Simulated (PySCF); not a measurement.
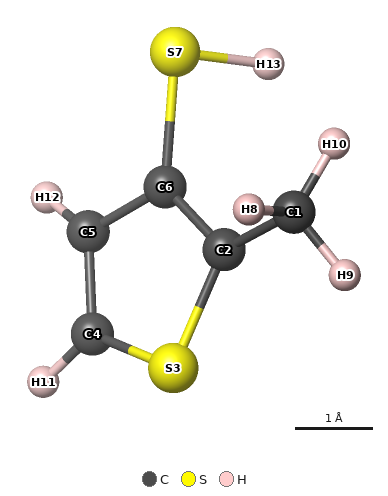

**Figure 1.** The input geometry (ball-and-stick view, seen at a tilt; atoms are numbered from 1 in the order of the input).

C5H6S2: NMR shielding calculation

System: C5H6S2 (2-methylthiophene-3-thiol).
Method: GIAO KT3/pcSseg-1 NMR shielding, non-relativistic, IEF-PCM acetonitrile (PySCF 2.14.0).

The geometry comes from this level: GFN2-xTB, MD frame at 8314.5 fs, 500 K. Figures and captions count atoms from 1; the log counts them from 0 in places.

**The input**
```
{"job": {"kind": "nmr", "xc": "KT3", "basis": "pcSseg-1", "pop": false, "solvent": "acetonitrile"}, "charge": 0, "multiplicity": 1}
C      1.577787     3.640230    -3.960575
C      0.503682     2.836582    -3.449313
S     -0.955072     2.505005    -4.215911
C     -1.389591     1.366035    -3.055097
C     -0.387540     1.034885    -2.207811
C      0.653177     1.905312    -2.439589
S      2.168565     1.670950    -1.568393
H      1.949098     3.069034    -4.759335
H      1.033403     4.457972    -4.348871
H      2.276908     3.964811    -3.213490
H     -2.276691     0.860462    -3.010521
H     -0.545909     0.402755    -1.298985
H      1.910452     2.883595    -0.942917
```

The first line tells a small driver script what to run in PySCF; the rest is the geometry in Å.

Hardware: 1 CPU thread, shared host.

Launch command:
```bash
OMP_NUM_THREADS=1 python <driver script> task.json out
```

**Output**
```
coarse grid: 12400 points
cycle   1  E = -999.1615978672  dE =  1.254e+00  |g| = 5.322e-01  |ddm| = 3.892e+00
cycle   2  E = -999.0652670686  dE =  9.633e-02  |g| = 7.787e-01  |ddm| = 1.594e+00
cycle   3  E = -999.2325811103  dE = -1.673e-01  |g| = 1.636e-01  |ddm| = 1.160e+00
cycle   4  E = -999.2393065737  dE = -6.725e-03  |g| = 4.681e-02  |ddm| = 2.375e-01
cycle   5  E = -999.2398070458  dE = -5.005e-04  |g| = 1.775e-02  |ddm| = 5.853e-02
cycle   6  E = -999.2398795163  dE = -7.247e-05  |g| = 5.494e-03  |ddm| = 2.086e-02
cycle   7  E = -999.2398852766  dE = -5.760e-06  |g| = 2.691e-03  |ddm| = 7.638e-03
final grid: 111768 points
cycle   8  E = -999.2916038259  dE = -1.989e-04  |g| = 1.165e-02  |ddm| = 6.836e-02
cycle   9  E = -999.2915015339  dE =  1.023e-04  |g| = 2.108e-02  |ddm| = 3.373e-02
cycle  10  E = -999.2916223865  dE = -1.209e-04  |g| = 4.432e-03  |ddm| = 2.839e-02
cycle  11  E = -999.2916272109  dE = -4.824e-06  |g| = 1.575e-03  |ddm| = 5.319e-03
cycle  12  E = -999.2916278877  dE = -6.768e-07  |g| = 2.686e-04  |ddm| = 2.155e-03
cycle  13  E = -999.2916279073  dE = -1.957e-08  |g| = 6.618e-05  |ddm| = 3.650e-04
cycle  14  E = -999.2916279081  dE = -8.097e-10  |g| = 3.757e-05  |ddm| = 9.700e-05
cycle  15  E = -999.2916279084  dE = -3.547e-10  |g| = 3.589e-06  |ddm| = 3.890e-05
```

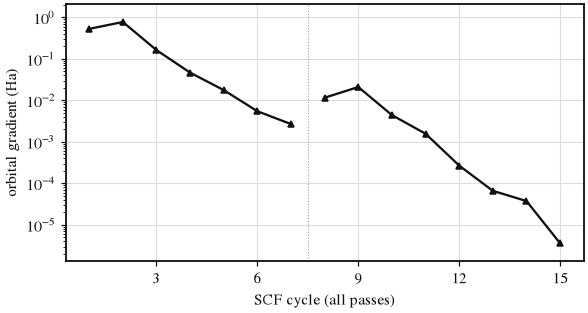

**Figure 2.** Convergence of the self-consistent field: orbital gradient against the SCF cycle. The dotted line marks the change from a coarse to the final integration grid. The first 7 cycles use a coarse grid, the final grid takes over at cycle 8, and the field converges after 15 cycles in all.

```
converged SCF energy = -999.2916279084

GIAO shielding tensors (ppm)
atom      isotropic    diamagn.    paramagn.     s11        s22        s33       span
  0 C      175.078     242.575     -67.497    163.151    174.485    187.598     24.447
  1 C       52.133     277.780    -225.647    -23.404     44.178    135.624    159.029
  2 S      325.787    1061.312    -735.525    208.067    315.152    454.143    246.076
  3 C       69.607     258.176    -188.569    -15.908     74.502    150.227    166.135
  4 C       55.721     245.842    -190.121    -27.176     63.718    130.622    157.797
  5 C       68.694     268.635    -199.941     -3.581     84.354    125.310    128.891
  6 S      595.284    1062.164    -466.881    432.263    560.150    793.438    361.176
  7 H       29.891      26.343       3.548     24.491     27.839     37.342     12.851
  8 H       29.655      23.151       6.503     23.002     30.177     35.784     12.781
  9 H       28.902      29.870      -0.968     23.195     30.055     33.456     10.261
 10 H       25.740      34.437      -8.697     22.695     26.192     28.331      5.636
 11 H       23.724      31.555      -7.830     20.356     24.967     25.850      5.494
 12 H       26.974      31.696      -4.722     18.804     25.965     36.152     17.348
```

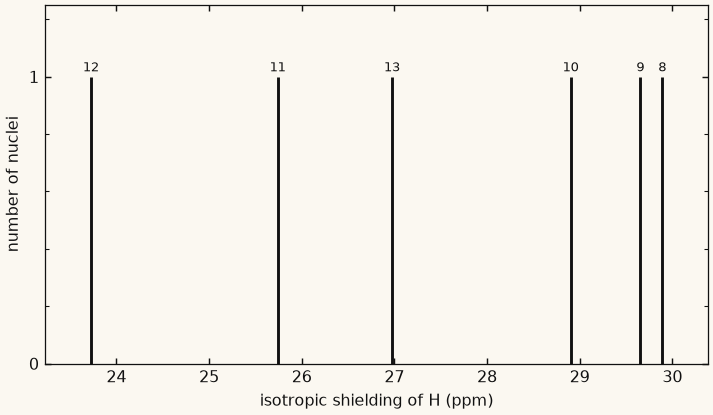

**Figure 3.** Isotropic shieldings of the hydrogen nuclei in this fixed geometry, labelled by atom number; shielding grows to the right, so chemical shift grows to the left. The least shielded is H12 (23.7 ppm), the most shielded H8 (29.9 ppm).

**Summary**

| quantity | value |
| --- | --- |
| outcome | converged |
| total energy | −999.291628 hartree |
| HOMO | −5.30 eV |
| LUMO | −1.41 eV |
| dipole moment | 1.49 D |
| isotropic shielding, C | 52.1 to 175.1 ppm |
| isotropic shielding, S | 325.8 to 595.3 ppm |
| isotropic shielding, H | 23.7 to 29.9 ppm |
| wall time | 14 s |
| peak memory | 0.71 GiB |

Hardware used: one thread of Arm Neoverse V2. The machine was shared with other jobs.
